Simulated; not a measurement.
# CH5ISn: rigid scan of one bond length in Python

Wanted for CH5ISn: a rigid scan of one bond length.

Computed with an electronic-structure code, driven from Python. Level of theory: Hartree-Fock/def2-SVP.

## 1. The system

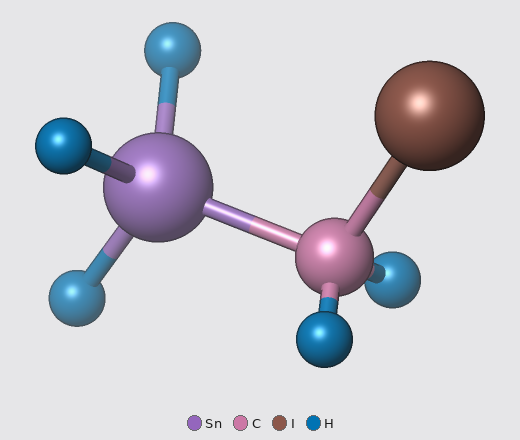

The starting structure, viewed from a chosen angle; tin purple, carbon pink, iodine brown, hydrogen blue.

No structure file is read: the coordinates are typed or built in the script.

## 2. The script

Input file scan_ch5isn.py:

```python
"""Potential curve of CH5ISn along one bond."""

import dft as az
import matplotlib.pyplot as plt
import numpy as np

BASIS_SET = "def2-SVP"
XC = "HF"


def main() -> None:
    molecule = (
        az.Crystal.molecule()
        .atom("Sn", (-0.6584, 0.6433, -0.3318))
        .atom("C", (0.568, -0.9188, 0.2766))
        .atom("I", (2.3112, -0.1103, 1.1332))
        .atom("H", (-2.0884, 0.0391, -1.0615))
        .atom("H", (0.1357, 1.6665, -1.5389))
        .atom("H", (-1.1234, 1.6822, 1.0458))
        .atom("H", (0.8661, -1.5347, -0.5981))
        .atom("H", (0.0814, -1.5244, 1.0189))
    )

    symbols = [site.symbol for site in molecule.cartesian_sites]
    start = np.array([site.position_ang for site in molecule.cartesian_sites])
    axis = (start[1] - start[0]) / np.linalg.norm(start[1] - start[0])
    moving = [1, 2, 6, 7]
    lengths, energies = [1.828, 1.911, 1.994, 2.077, 2.16, 2.243, 2.326, 2.451], []
    for length in lengths:
        xyz = start.copy()
        xyz[moving] += (length - np.linalg.norm(start[1] - start[0])) * axis
        point = az.Crystal.molecule()
        for symbol, place in zip(symbols, xyz):
            point = point.atom(symbol, place.tolist())
        setup = point.calculation()
        setup = setup.basis(gaussian=BASIS_SET).functional(XC)
        data = setup.run(threads=1, backend="cpu").report
        energies.append(data["free_energy_ev"])
        print(f"r = {length:6.3f} A  E = {energies[-1]:.5f} eV  <S^2> = {abs(data['mean_field']['state']['spin_squared']):.3f}")

    # quartic fit about the minimum
    fit = np.polynomial.Polynomial.fit(lengths, np.array(energies) - min(energies), 4).convert()
    roots = [r.real for r in fit.deriv().roots() if abs(r.imag) < 1e-9 and fit.deriv(2)(r.real) > 0]
    r_e = min(roots, key=lambda r: abs(r - lengths[int(np.argmin(energies))]))
    print(f"minimum of the fit at {r_e:.4f} A, force constant {fit.deriv(2)(r_e):.2f} eV/A^2")
    plt.figure(figsize=(4.5, 3))
    plt.plot(lengths, np.array(energies) - min(energies), "o-")
    plt.xlabel("bond length (A)")
    plt.ylabel("E - E(min) (eV)")
    plt.tight_layout()
    plt.savefig("scan.png", dpi=100)


if __name__ == "__main__":
    main()
```

## 3. The calls as engine input

The package turns the script's settings into the engine's input (first run):

```yaml
crystal:
  periodic: [false, false, false]
  atoms:
    - { symbol: Sn, position_ang: [-0.6584, 0.6433, -0.3318] }
    - { symbol: C, position_ang: [0.4209193050101205, -0.7314592028345639, 0.2036353108024766] }
    - { symbol: I, position_ang: [2.1641193050101206, 0.07704079716543603, 1.0602353108024767] }
    - { symbol: H, position_ang: [-2.0884, 0.0391, -1.0615] }
    - { symbol: H, position_ang: [0.1357, 1.6665, -1.5389] }
    - { symbol: H, position_ang: [-1.1234, 1.6822, 1.0458] }
    - { symbol: H, position_ang: [0.7190193050101206, -1.347359202834564, -0.6710646891975234] }
    - { symbol: H, position_ang: [-0.06568069498987947, -1.337059202834564, 0.9459353108024765] }
basis:
  gaussian:
    orbitals: def2-SVP
hamiltonian:
  xc: hf
```

## 4. Running it

On the command line:

```sh
> python scan_ch5isn.py
```

Output:

```text
r =  1.828 A  E = -14983.89148 eV  <S^2> = 0.000
r =  1.911 A  E = -14984.60050 eV  <S^2> = 0.000
r =  1.994 A  E = -14985.03272 eV  <S^2> = 0.000
r =  2.077 A  E = -14985.26237 eV  <S^2> = 0.000
r =  2.160 A  E = -14985.34438 eV  <S^2> = 0.000
r =  2.243 A  E = -14985.31948 eV  <S^2> = 0.000
r =  2.326 A  E = -14985.21784 eV  <S^2> = 0.000
r =  2.451 A  E = -14984.96772 eV  <S^2> = 0.000
minimum of the fit at 2.1776 A, force constant 14.08 eV/A^2
```

Wall time 28 s (1 thread of Intel Xeon Platinum 8259CL at 2.50GHz (Skylake/Cascade Lake), shared host); peak memory 0.29 GiB.

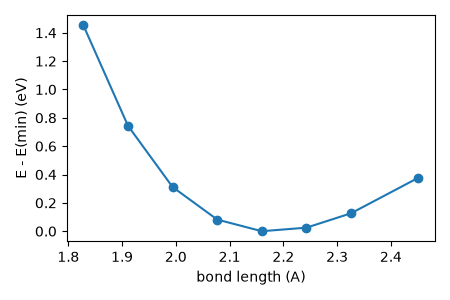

scan.png, as the script drew it.

## 5. Inputs of later runs

The engine's inputs for some of the other runs:

Run 3, against run 1:

```diff
@@ -5,2 +5,2 @@
-    - { symbol: C, position_ang: [0.4209193050101205, -0.7314592028345639, 0.2036353108024766] }
-    - { symbol: I, position_ang: [2.1641193050101206, 0.07704079716543603, 1.0602353108024767] }
+    - { symbol: C, position_ang: [0.518931889600755, -0.8563005746455801, 0.2522579921992004] }
+    - { symbol: I, position_ang: [2.262131889600755, -0.04780057464558011, 1.1088579921992003] }
@@ -10,2 +10,2 @@
-    - { symbol: H, position_ang: [0.7190193050101206, -1.347359202834564, -0.6710646891975234] }
-    - { symbol: H, position_ang: [-0.06568069498987947, -1.337059202834564, 0.9459353108024765] }
+    - { symbol: H, position_ang: [0.817031889600755, -1.47220057464558, -0.6224420078007996] }
+    - { symbol: H, position_ang: [0.03233188960075505, -1.46190057464558, 0.9945579921992003] }
```

Run 4, against run 1:

```diff
@@ -5,2 +5,2 @@
-    - { symbol: C, position_ang: [0.4209193050101205, -0.7314592028345639, 0.2036353108024766] }
-    - { symbol: I, position_ang: [2.1641193050101206, 0.07704079716543603, 1.0602353108024767] }
+    - { symbol: C, position_ang: [0.5679381818960723, -0.9187212605510882, 0.2765693328975623] }
+    - { symbol: I, position_ang: [2.311138181896072, -0.11022126055108818, 1.1331693328975623] }
@@ -10,2 +10,2 @@
-    - { symbol: H, position_ang: [0.7190193050101206, -1.347359202834564, -0.6710646891975234] }
-    - { symbol: H, position_ang: [-0.06568069498987947, -1.337059202834564, 0.9459353108024765] }
+    - { symbol: H, position_ang: [0.8660381818960723, -1.534621260551088, -0.5981306671024377] }
+    - { symbol: H, position_ang: [0.08133818189607231, -1.524321260551088, 1.0188693328975622] }
```

Run 5, against run 1:

```diff
@@ -5,2 +5,2 @@
-    - { symbol: C, position_ang: [0.4209193050101205, -0.7314592028345639, 0.2036353108024766] }
-    - { symbol: I, position_ang: [2.1641193050101206, 0.07704079716543603, 1.0602353108024767] }
+    - { symbol: C, position_ang: [0.6169444741913896, -0.9811419464565964, 0.30088067359592424] }
+    - { symbol: I, position_ang: [2.3601444741913897, -0.17264194645659642, 1.1574806735959242] }
@@ -10,2 +10,2 @@
-    - { symbol: H, position_ang: [0.7190193050101206, -1.347359202834564, -0.6710646891975234] }
-    - { symbol: H, position_ang: [-0.06568069498987947, -1.337059202834564, 0.9459353108024765] }
+    - { symbol: H, position_ang: [0.9150444741913897, -1.5970419464565964, -0.5738193264040757] }
+    - { symbol: H, position_ang: [0.1303444741913897, -1.5867419464565964, 1.0431806735959241] }
```

Lines on the test bed's own set-up are left out of the output.

## 6. What each run gave

From the records of these 8 runs:

| run | distance (Å) | energy from run 5 (eV) | SCF cycles | CPU time (s) |
| --- | --- | --- | --- | --- |
| 1 | 1.83 | 1.4529 | 12 | 3.7 |
| 2 | 1.91 | 0.7439 | 12 | 3 |
| 3 | 1.99 | 0.3117 | 12 | 2.5 |
| 4 | 2.08 | 0.0820 | 12 | 2.6 |
| 5 | 2.16 | 0.0000 | 12 | 2.4 |
| 6 | 2.24 | 0.0249 | 12 | 2.4 |
| 7 | 2.33 | 0.1265 | 12 | 2.3 |
| 8 | 2.45 | 0.3767 | 12 | 2.3 |

## 7. Outcome

| quantity | value |
| --- | --- |
| bond length at the fit's minimum | 2.1776 Å |
| runs compared | 8 |
| range of energy | 1.453 eV |
| lowest point, distance (Å) | 2.16 |

What this shows: The lowest point, at 2.16, lies inside the range. The ends stand 1.45 and 0.377 eV above it. The distance scanned is the script's pair 0, 1. Reading the output:
- The rest of the molecule is held rigid at a force-field or estimated start geometry, and the basis set is modest; single-reference methods fail as a bond breaks.
- def2 sets replace the cores of elements past krypton by effective core potentials.
- The orbitals are restricted, so S² is zero by construction.
